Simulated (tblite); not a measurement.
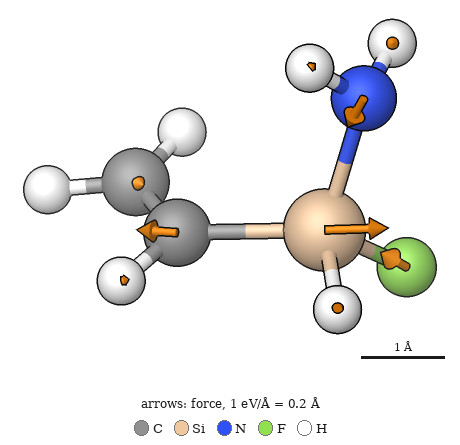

Starting geometry of C2H6FNSi (charge +1, multiplicity 2) with the computed forces as orange arrows. The picture is a ball-and-stick view, seen at a tilt.

The calculation used GFN2-xTB geometry optimisation, gas phase (tblite 0.8.0). 

> Is this structure relaxed? If not, where do the atoms go?

It isn't relaxed: the largest force vector, on the Si atom, is 3.98 eV/Å. The final displacements have little in common with the starting forces (cosine between the two patterns 0.16). Over 98 geometry steps the energy falls by 17.4 kcal/mol. The atom that moves furthest after the best rigid fit is an H atom (1.02 Å). By element the largest moves are H 1.02 Å, F 0.72 Å, C 0.37 Å, N 0.15 Å, Si 0.13 Å. Some distances before and after: C–Si 1.840 → 1.981 Å, N–Si 1.807 → 1.695 Å, F–Si 1.695 → 1.586 Å, H–Si 1.493 → 1.448 Å. Bond angles that change, for instance: N–Si–H 105.0° → 119.8°, Si–N–H 113.8° → 125.6°, C–C–H 117.5° → 127.6°. Among other motions, groups turn about C–Si by about 55°. The run took 0.64 s on 1 thread of Intel(R) Xeon(R) Platinum 8259CL CPU @ 2.50GHz, on a shared host.
